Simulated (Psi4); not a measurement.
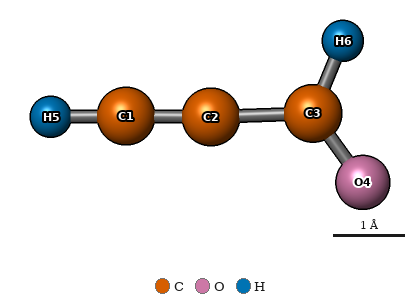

*The structure as given in the input (ball-and-stick view, seen on its broad side; atoms are numbered from 1 in the order of the input).*

Bond lengths as drawn: C–C 1.20 to 1.44 Å, C–H 1.07 to 1.11 Å and C–O 1.20 Å.

# Excited-state calculation, with input and output: C₃H₂O

C₃H₂O, SMILES C#CC=O, computed with TDA (PBE)/def2-SVP, RKS (Psi4 1.11).

The geometry comes from this level: PBE0-D4/def2-TZVP.

## Output
```
=> Loading Basis Set <=

    Name: DEF2-SVP
    Role: ORBITAL
    Keyword: BASIS

         ---------------------------------------------------------
                                   SCF
                              RKS Reference
                        1 Threads,   1525 MiB Core
         ---------------------------------------------------------

  ==> Geometry <==

    Molecular point group: c1
    Full point group: C1

    Geometry (in Bohr), charge = 0, multiplicity = 1:

       Center              X                  Y                   Z               Mass
    ------------   -----------------  -----------------  -----------------  -----------------
         C           -0.447085639150     2.796380979430    -2.208425124740    12.000000000000
         C            0.055392540850     1.166114249430    -0.709494354740    12.000000000000
         C            0.752701480850    -0.724556740570     1.129209165260    12.000000000000
         O           -0.365827419150    -2.680423280570     1.422116715260    15.994914619570
         H           -0.921784839150     4.221423449430    -3.549563754740     1.007825032230
         H            2.429266490850    -0.234739720570     2.277406755260     1.007825032230

  Running in c1 symmetry.

  Rotational constants: A =      2.30231  B =      0.16202  C =      0.15137 [cm^-1]
  Rotational constants: A =  69021.55628  B =   4857.19390  C =   4537.85536 [MHz]
  Nuclear repulsion =   89.271270731418667

  Charge       = 0
  Multiplicity = 1
  Electrons    = 28
  Nalpha       = 14
  Nbeta        = 14

  ==> Algorithm <==

  SCF Algorithm Type is PK.
  DIIS enabled.
  MOM disabled.
  Fractional occupation disabled.
  Guess Type is SAD.
  Energy threshold   = 1.00e-05
  Density threshold  = 1.00e-05
  Integral threshold = 1.00e-12

  ==> Primary Basis <==

  Basis Set: DEF2-SVP
    Blend: DEF2-SVP
    Number of shells: 30
    Number of basis functions: 66
    Number of Cartesian functions: 70
    Spherical Harmonics?: true
    Max angular momentum: 2

  ==> DFT Potential <==

   => LibXC <=

    Version 7.1.2

   => Composite Functional: PBE <=

    PBE GGA Exchange-Correlation Functional

    Deriv               =              1
    GGA                 =           TRUE
    Meta                =          FALSE

    Exchange Hybrid     =          FALSE
    MP2 Hybrid          =          FALSE

   => Exchange Functionals <=

    1.0000     XC_GGA_X_PBE

   => Correlation Functionals <=

    1.0000     XC_GGA_C_PBE

   => LibXC Density Thresholds  <==

    XC_GGA_C_PBE:  1.00E-12
    XC_GGA_X_PBE:  1.00E-15

   => Molecular Quadrature <=

    Radial Scheme          =       TREUTLER
    Pruning Scheme         =           NONE
    Nuclear Scheme         =       TREUTLER

    Blocking Scheme        =         OCTREE
    BS radius alpha        =              1
    Pruning alpha          =              1
    Radial Points          =             99
    Spherical Points       =            590
    Total Points           =         332662
    Total Blocks           =           2463
    Max Points             =            256
    Max Functions          =             65
    Weights Tolerance      =       1.00E-15

  ==> Integral Setup <==

  Using in-core PK algorithm.
   Calculation information:
      Number of atoms:                   6
      Number of AO shells:              30
      Number of primitives:             58
      Number of atomic orbitals:        70
      Number of basis functions:        66

      Integral cutoff                 1.00e-12
      Number of threads:                 1

  Performing in-core PK
  Using 4890732 doubles for integral storage.
  We computed 101292 shell quartets total.
  Whereas there are 108345 unique shell quartets.

  ==> DiskJK: Disk-Based J/K Matrices <==

    J tasked:                  Yes
    K tasked:                   No
    wK tasked:                  No
    Memory [MiB]:              611
    Schwarz Cutoff:          1E-12

  Cached 100.0% of DFT collocation blocks in 0.520 [GiB].

  Minimum eigenvalue in the overlap matrix is 9.2969010086E-04.
  Reciprocal condition number of the overlap matrix is 2.0441212337E-04.
    Using symmetric orthogonalization.

  ==> Pre-Iterations <==

  SCF Guess: Superposition of Atomic Densities via on-the-fly atomic UHF (no occupation information).

   -------------------------
    Irrep   Nso     Nmo
   -------------------------
     A         66      66
   -------------------------
    Total      66      66
   -------------------------

  ==> Iterations <==

                        Total Energy        Delta E     RMS |[F,P]|

   @RKS iter SAD:  -189.79841855311264   -1.89798e+02   0.00000e+00
   @RKS iter   1:  -190.03216852639028   -2.33750e-01   1.00051e-02 ADIIS/DIIS
   @RKS iter   2:  -189.88537038033951    1.46798e-01   1.35492e-02 ADIIS/DIIS
   @RKS iter   3:  -190.22632463562320   -3.40954e-01   5.15968e-03 ADIIS/DIIS
   @RKS iter   4:  -190.27446782748515   -4.81432e-02   1.65266e-03 ADIIS/DIIS
   @RKS iter   5:  -190.27880117534244   -4.33335e-03   7.74054e-04 ADIIS/DIIS
   @RKS iter   6:  -190.27998648749920   -1.18531e-03   3.58307e-04 ADIIS/DIIS
   @RKS iter   7:  -190.28026791929096   -2.81432e-04   6.36980e-05 DIIS
   @RKS iter   8:  -190.28027725029168   -9.33100e-06   6.75951e-06 DIIS
  Energy and wave function converged.

  ==> Post-Iterations <==

   Electrons on quadrature grid:
      Ntotal   =   27.9999999721 ; deviation = -2.791e-08

    Orbital Energies [Eh]
    ---------------------

    Doubly Occupied:

       1A    -18.770479     2A    -10.004453     3A     -9.932741
       4A     -9.921164     5A     -0.966819     6A     -0.709373
       7A     -0.608042     8A     -0.498765     9A     -0.464118
      10A     -0.398830    11A     -0.381518    12A     -0.282082
      13A     -0.277528    14A     -0.227929

    Virtual:

      15A     -0.109769    16A     -0.018123    17A      0.051912
      18A      0.056062    19A      0.074277    20A      0.196549
      21A      0.203330    22A      0.226347    23A      0.313952
      24A      0.400051    25A      0.433104    26A      0.477137
      27A      0.535896    28A      0.541463    29A      0.573388
      30A      0.587589    31A      0.591190    32A      0.670009
      33A      0.694213    34A      0.820401    35A      0.870755
      36A      0.926583    37A      0.939156    38A      1.072513
      39A      1.131103    40A      1.141614    41A      1.267215
      42A      1.323227    43A      1.361138    44A      1.432027
      45A      1.455399    46A      1.509803    47A      1.619380
      48A      1.657738    49A      1.772603    50A      1.785564
      51A      1.844682    52A      1.881063    53A      1.896146
      54A      1.988162    55A      2.108584    56A      2.308950
      57A      2.479555    58A      2.546130    59A      2.641995
      60A      2.733011    61A      2.761093    62A      2.945610
      63A      3.055163    64A      3.331746    65A      3.488403
      66A      3.716456

    Final Occupation by Irrep:
              A
    DOCC [    14 ]
    NA   [    14 ]
    NB   [    14 ]

  @RKS Final Energy:  -190.28027725029168

   => Energetics <=

    Nuclear Repulsion Energy =             89.2712707314186673
    One-Electron Energy =                -434.1490424384119251
    Two-Electron Energy =                 179.8540578103028338
    DFT Exchange-Correlation Energy =     -25.2565633536012406
    Empirical Dispersion Energy =           0.0000000000000000
    VV10 Nonlocal Energy =                  0.0000000000000000
    Total Energy =                       -190.2802772502916753

Computation Completed

Properties will be evaluated at   0.000000,   0.000000,   0.000000 [a0]

Properties computed using the SCF density matrix

 Multipole Moments:

 ------------------------------------------------------------------------------------
     Multipole            Electronic (a.u.)      Nuclear  (a.u.)        Total (a.u.)
 ------------------------------------------------------------------------------------

 L = 1.  Multiply by 2.5417464519 to convert [e a0] to [Debye]
 Dipole X            :         -0.4401023            0.7469126            0.3068103
 Dipole Y            :         -1.0441279            1.9709284            0.9268005
 Dipole Z            :          0.2935235           -0.6274852           -0.3339616
 Magnitude           :                                                    1.0318052

 ------------------------------------------------------------------------------------

	total time  =          6 seconds =       0.10 minutes

******************************************************************************************
**********                               WARNING                                **********
**********       The names of excited state variables changed between 1.5       **********
**********     and 1.6. For a quick solution, remove the symmetry specifier     **********
**********   from the variable name. For full details, see 'Notes on Psivars'   **********
**********                        in the documentation.                         **********
******************************************************************************************

         ---------------------------------------------------------
                         TDSCF excitation energies
         ---------------------------------------------------------

  ==> Options <==

     Residual threshold  : 1.0000e-04
     Initial guess       : denominators
     Reference           : RHF
     Solver type         : TDA (Davidson)

  ==> Requested Excitations <==

      4 singlet states with A symmetry

  ==> Seeking the lowest 4 singlet states with A symmetry

                         Generalized Davidson Solver

  ==> Options <==

    Max number of iterations        = 60
    Eigenvector tolerance           = 1.0000e-04
    Max number of expansion vectors = 800

  => Iterations <=
                           Max[D[value]]     Max[|R|]   # vectors
  DavidsonSolver iter   1:   2.32504e-01  9.00741e-02     16
  DavidsonSolver iter   2:   8.43559e-03  1.66760e-02     20
  DavidsonSolver iter   3:   2.89905e-04  2.77868e-03     24
  DavidsonSolver iter   4:   5.40521e-06  1.95962e-04     28
  DavidsonSolver iter   5:   2.44675e-08  1.69011e-05     30      Converged

******************************************************************************************
**********                               WARNING                                **********
**********  Length-gauge rotatory strengths are **NOT** gauge-origin invariant  **********
******************************************************************************************

                                    Excitation Energy         Total Energy        Oscillator Strength             Rotatory Strength
     #   Sym: GS->ES (Trans)        au              eV              au          au (length)    au (velocity)    au (length)    au (velocity)
    ---- -------------------- --------------- --------------- --------------- --------------- --------------- --------------- ---------------
     1        A->A (1 A)       0.12819         3.48821        -190.15209       0.0000          0.0000         -0.0000          0.0000
     2        A->A (1 A)       0.17029         4.63391        -190.10998       0.0001          0.0002          0.0000         -0.0000
     3        A->A (1 A)       0.21240         5.77965        -190.06788       0.0439          0.0005          0.0000          0.0000
     4        A->A (1 A)       0.22377         6.08919        -190.05650       0.0869          0.0047         -0.0000          0.0000

Contributing excitations
Only contributions with abs(coeff) > 1.00e-01 will be printed:

Excited State    1 (1 A):   0.12819 au   355.44 nm f = 0.0000
  Sums of squares: Xssq =  1.000000e+00
     14a  ->  15a    -0.999582 (99.916%)

Excited State    2 (1 A):   0.17029 au   267.56 nm f = 0.0001
  Sums of squares: Xssq =  1.000000e+00
     13a  ->  15a    -0.999608 (99.922%)

Excited State    3 (1 A):   0.21240 au   214.52 nm f = 0.0439
  Sums of squares: Xssq =  1.000000e+00
     12a  ->  15a     0.525527 (27.618%)
     13a  ->  16a     0.200500 ( 4.020%)
     14a  ->  16a     0.821573 (67.498%)

Excited State    4 (1 A):   0.22377 au   203.61 nm f = 0.0869
  Sums of squares: Xssq =  1.000000e+00
     11a  ->  15a     0.218790 ( 4.787%)
     12a  ->  15a     0.680658 (46.330%)
     13a  ->  16a     0.402808 (16.225%)
     14a  ->  16a    -0.553468 (30.633%)

******************************************************************************************
**********                               WARNING                                **********
**********       The names of excited state variables changed between 1.5       **********
**********     and 1.6. For a quick solution, remove the symmetry specifier     **********
**********   from the variable name. For full details, see 'Notes on Psivars'   **********
**********                        in the documentation.                         **********
******************************************************************************************
```

## Standard output
```
root 1: 3.4882 eV  f = 0.0000  A
root 2: 4.6339 eV  f = 0.0001  A
root 3: 5.7797 eV  f = 0.0439  A
root 4: 6.0892 eV  f = 0.0869  A
total energy -190.28027725 hartree = -5177.79007 eV
```

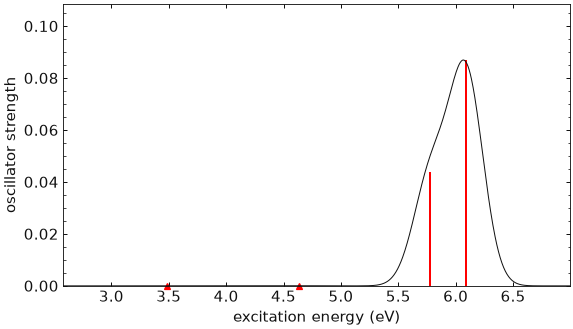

*Computed excitations as sticks (degenerate states added up, dark ones marked on the axis), with a Gaussian envelope of 0.35 eV full width at half maximum, scaled to the tallest.*

Of the 4 states the lowest lies at 3.49 eV (f = 0.000); the strongest line is at 6.09 eV, or 204 nm (f = 0.087).

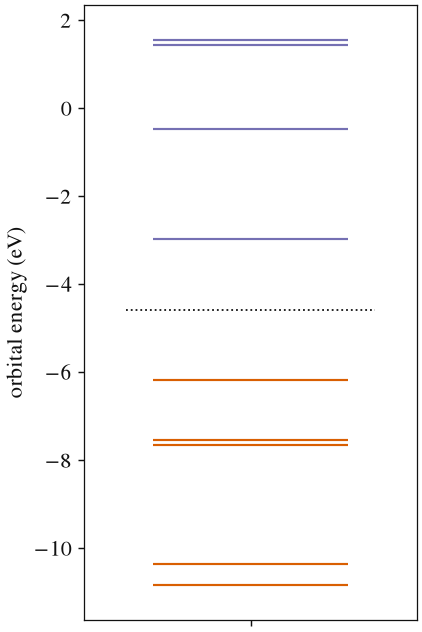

*Orbital energies near the frontier; the dotted line parts filled from empty levels, and levels within 0.02 eV of each other stand side by side.*

Highest filled −6.20 eV, lowest empty −2.99 eV, 3.21 eV apart.

This output came from the following input.

## Input file (job.py)
```python
import psi4

psi4.set_memory(1600000000)
psi4.set_num_threads(1)
psi4.core.set_output_file('run.log', False)

molecule = psi4.geometry("""
0 1
C     -0.68426983     2.01879442    -1.94981942
C     -0.18179165     0.38852769    -0.45088865
C      0.51551729    -1.50214330     1.38781487
O     -0.60301161    -3.45800984     1.68072242
H     -1.15896903     3.44383689    -3.29095805
H      2.19208230    -1.01232628     2.53601246
units bohr
symmetry c1
""")

psi4.set_options({
    'basis': 'def2-SVP',
    'puream': True,
    'scf_type': 'pk',
    'dft_radial_points': 99,
    'dft_spherical_points': 590,
    'd_convergence': 1e-05,
    'e_convergence': 1e-05,
    'save_jk': True,
})

from psi4.driver.procrouting.response.scf_response import tdscf_excitations
energy_value, wavefunction = psi4.energy("PBE", return_wfn=True)
states = tdscf_excitations(wavefunction, states=4, tda=True)
for k, s in enumerate(states, 1):
    print(f"root {k}: {s['EXCITATION ENERGY'] * 27.211386:.4f} eV  f = {s['OSCILLATOR STRENGTH (LEN)']:.4f}  {s['SYMMETRY']}")
print(f'total energy {energy_value:.8f} hartree = {energy_value * 27.211386:.5f} eV')
```

Command:
```bash
python job.py
```

## Key numbers

| quantity | value |
| --- | --- |
| outcome | converged |
| total energy | −190.280277 hartree |
| basis functions | 66 |
| HOMO | −6.20 eV |
| LUMO | −2.99 eV |
| dipole moment | 2.62 D |
| lowest excitation | 3.49 eV |
| hardware | 1 thread of AMD EPYC (Zen 4), 16 GiB of memory available, shared host |
| wall time | 18 s |
| peak memory | 0.81 GiB |
